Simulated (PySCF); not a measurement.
## Two runs on C2H5NSi

System: C2H5NSi.
Method of the first run: TDDFT PBE0/6-31G*, vertical, gas phase, core orbitals frozen in the response (PySCF 2.14.0).

The geometry comes from this level: PBE0-D3(BJ)/def2-SVP. Text and figures count atoms from 1; the logs count them from 0 in places.

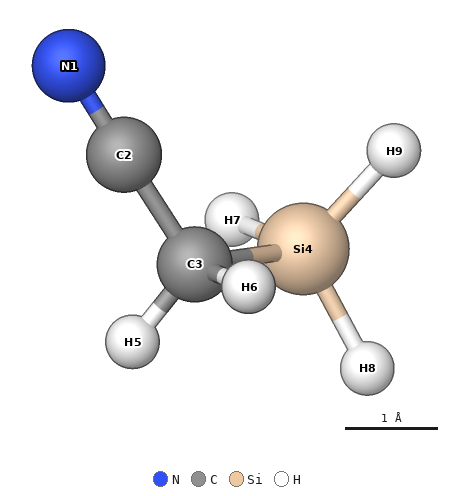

Fig. 1: The structure as given in the input (ball-and-stick view, seen at a tilt; atoms are numbered from 1 in the order of the input). Bond lengths as drawn: C–C 1.45 Å, C–H 1.10 Å, C–N 1.16 Å, C–Si 1.91 Å and H–Si 1.49 Å.

### Input, the first run
```
{"job": {"kind": "uv", "xc": "PBE0", "basis": "6-31G*"}, "charge": 0, "multiplicity": 1}
N     -1.404674     1.678507     1.193011
C     -0.993975     0.695450     0.738885
C     -0.444147    -0.512921     0.160381
Si     1.369797    -0.308213    -0.396218
H     -1.052815    -0.816273    -0.707157
H     -0.497949    -1.331351     0.897049
H      1.458888     0.790151    -1.398965
H      1.799631    -1.599768    -1.008139
H      2.220043     0.002623     0.787228
```

The first line tells a small driver script what to run in PySCF; the rest is the geometry in Å.

Command:
```bash
OMP_NUM_THREADS=1 python <driver script> task.json out
```

Hardware: 1 CPU thread, shared host.

### Output (the first run)
```
coarse grid: 7960 points
cycle   1  E = -423.1308076444  dE =  2.084e-01  |g| = 4.097e-01  |ddm| = 2.824e+00
cycle   2  E = -422.9902354209  dE =  1.406e-01  |g| = 8.918e-01  |ddm| = 1.214e+00
cycle   3  E = -423.1740770652  dE = -1.838e-01  |g| = 8.398e-02  |ddm| = 7.987e-01
cycle   4  E = -423.1758033886  dE = -1.726e-03  |g| = 2.758e-02  |ddm| = 1.054e-01
cycle   5  E = -423.1759906301  dE = -1.872e-04  |g| = 5.530e-03  |ddm| = 2.874e-02
cycle   6  E = -423.1759987313  dE = -8.101e-06  |g| = 8.470e-04  |ddm| = 5.989e-03
final grid: 72200 points
cycle   7  E = -423.1346448649  dE = -1.016e-05  |g| = 4.221e-03  |ddm| = 1.194e-02
cycle   8  E = -423.1346441656  dE =  6.993e-07  |g| = 4.626e-03  |ddm| = 8.353e-03
cycle   9  E = -423.1346496255  dE = -5.460e-06  |g| = 9.340e-04  |ddm| = 4.251e-03
cycle  10  E = -423.1346498132  dE = -1.878e-07  |g| = 2.312e-04  |ddm| = 8.904e-04
cycle  11  E = -423.1346498247  dE = -1.146e-08  |g| = 4.219e-05  |ddm| = 1.835e-04
cycle  12  E = -423.1346498252  dE = -4.784e-10  |g| = 6.770e-06  |ddm| = 4.812e-05
converged SCF energy = -423.1346498252

Static polarisability (au): isotropic 44.782, principal 36.423 39.390 58.533

Singlet excitations
state   eV       nm        f      main configurations
  1   7.5610    164.0   0.00060   H->L+2 0.69, H-1->L+1 0.12
  2   7.9024    156.9   0.07900   H->L 0.49, H-1->L+2 0.26, H->L+1 0.18
  3   7.9986    155.0   0.00280   H-1->L+1 0.38, H-1->L 0.33, H->L+2 0.18
  4   8.1832    151.5   0.02593   H->L 0.46, H->L+1 0.39, H-1->L+2 0.10
  5   8.6011    144.1   0.00001   H-1->L 0.58, H-1->L+1 0.36
  6   9.0216    137.4   0.00152   H-2->L 0.55, H-4->L 0.33
  7   9.0543    136.9   0.00169   H-3->L 0.75, H->L+3 0.19
  8   9.2830    133.6   0.00154   H->L+3 0.73, H-3->L 0.17
  9   9.3156    133.1   0.00491   H-4->L 0.35, H-2->L+1 0.27, H-2->L 0.18
 10   9.3266    132.9   0.02369   H->L+4 0.59, H-4->L 0.12, H->L+1 0.10

Triplet excitations (Tamm-Dancoff, eV): 6.1869 6.7678 6.7716 7.6322
```

The input of the second run differs as follows (lines with − go, lines with + come):
```diff
-"basis": "6-31G*"
+"basis": "def2-TZVPD"
```

Predict how the results change.

The total energy of the second run is 51.7 kcal/mol lower, which measures the change of settings and not a stability. The HOMO goes from −8.72 to −8.94 eV. The LUMO goes from 0.43 to −0.34 eV. The dipole moment goes from 3.89 to 4.07 D. The lowest excitation goes from 7.56 to 7.34 eV. The strongest computed line goes from 7.90 to 8.78 eV (the strongest in each run, whichever transition that is). Diffuse functions give room to the loosely bound empty orbitals, which lowers the LUMO. The SCF takes 13 iterations against 12. The basis functions go from 70 to 199.

### Output (the second run)
```
coarse grid: 7960 points
cycle   1  E = -423.1788161102  dE =  1.914e-01  |g| = 4.265e-01  |ddm| = 2.814e+00
cycle   2  E = -423.0337999824  dE =  1.450e-01  |g| = 9.178e-01  |ddm| = 1.301e+00
cycle   3  E = -423.2219352367  dE = -1.881e-01  |g| = 9.689e-02  |ddm| = 6.893e-01
cycle   4  E = -423.2238780552  dE = -1.943e-03  |g| = 3.395e-02  |ddm| = 1.128e-01
cycle   5  E = -423.2241582789  dE = -2.802e-04  |g| = 5.165e-03  |ddm| = 3.149e-02
cycle   6  E = -423.2241640101  dE = -5.731e-06  |g| = 1.575e-03  |ddm| = 5.997e-03
final grid: 72200 points
cycle   7  E = -423.2170465791  dE = -2.220e-05  |g| = 4.743e-03  |ddm| = 1.124e-01
cycle   8  E = -423.2170452878  dE =  1.291e-06  |g| = 5.209e-03  |ddm| = 8.357e-03
cycle   9  E = -423.2170517989  dE = -6.511e-06  |g| = 3.045e-04  |ddm| = 3.935e-03
cycle  10  E = -423.2170518023  dE = -3.335e-09  |g| = 2.974e-04  |ddm| = 4.880e-04
cycle  11  E = -423.2170518199  dE = -1.763e-08  |g| = 8.163e-05  |ddm| = 2.177e-04
cycle  12  E = -423.2170518213  dE = -1.430e-09  |g| = 1.315e-05  |ddm| = 6.276e-05
cycle  13  E = -423.2170518214  dE = -4.650e-11  |g| = 1.497e-06  |ddm| = 1.939e-05
converged SCF energy = -423.2170518214

Static polarisability (au): isotropic 56.893, principal 47.635 51.898 71.146

Singlet excitations
state   eV       nm        f      main configurations
  1   7.3446    168.8   0.00096   H->L+2 0.70, H->L+4 0.09
  2   7.4590    166.2   0.00868   H->L 0.97
  3   7.6867    161.3   0.06358   H->L+1 0.46, H-1->L+2 0.27, H->L+3 0.12
  4   7.7977    159.0   0.00103   H-1->L+1 0.56, H-1->L+3 0.16, H->L+2 0.10
  5   7.9472    156.0   0.00374   H-1->L 0.97
  6   8.3423    148.6   0.03344   H->L+3 0.71, H->L+1 0.22
  7   8.5269    145.4   0.00439   H-3->L 0.72, H-2->L 0.09
  8   8.5344    145.3   0.00310   H-2->L 0.69, H-4->L 0.09, H-3->L 0.09
  9   8.7124    142.3   0.00531   H->L+4 0.62, H->L+2 0.12, H-3->L 0.10
 10   8.7754    141.3   0.12098   H->L+5 0.35, H->L+1 0.20, H-1->L+2 0.14

Triplet excitations (Tamm-Dancoff, eV): 6.1195 6.6368 6.6583 7.1697
```

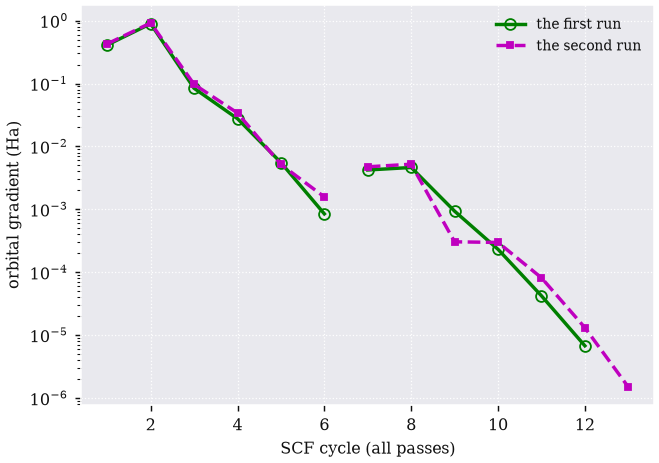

Fig. 2: Convergence of the two runs: orbital gradient against the SCF cycle. A break in a curve parts two SCF passes (coarse and final grid). The first run takes 12 cycles in all, and the second run takes 13.

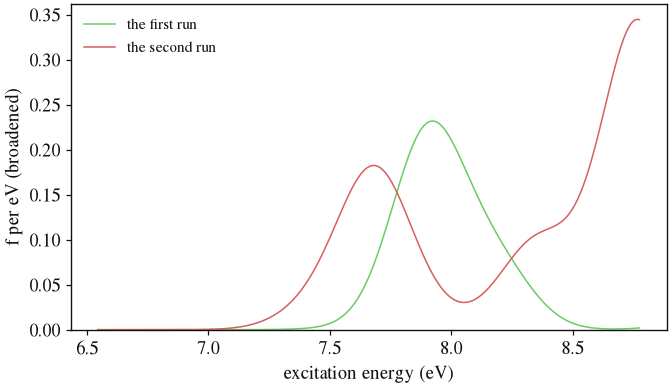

Fig. 3: Absorption of the two runs from their computed states, each broadened by a Gaussian of 0.35 eV full width; the range ends where the shorter list of states ends.

### The two runs side by side

| quantity | the first run | the second run |
| --- | --- | --- |
| outcome | converged | converged |
| total energy (hartree) | −423.134650 | −423.217052 |
| HOMO (eV) | −8.72 | −8.94 |
| LUMO (eV) | 0.43 | −0.34 |
| dipole moment (D) | 3.89 | 4.07 |
| lowest excitation (eV) | 7.56 | 7.34 |
| SCF iterations | 12 | 13 |
| strongest computed line (eV) | 7.90 | 8.78 |
| basis functions | 70 | 199 |
| wall time (shared host) | 4.8 s | 19 s |

Hardware for the timed runs behind this: one thread of Arm Neoverse V1. The machines were shared with other jobs.
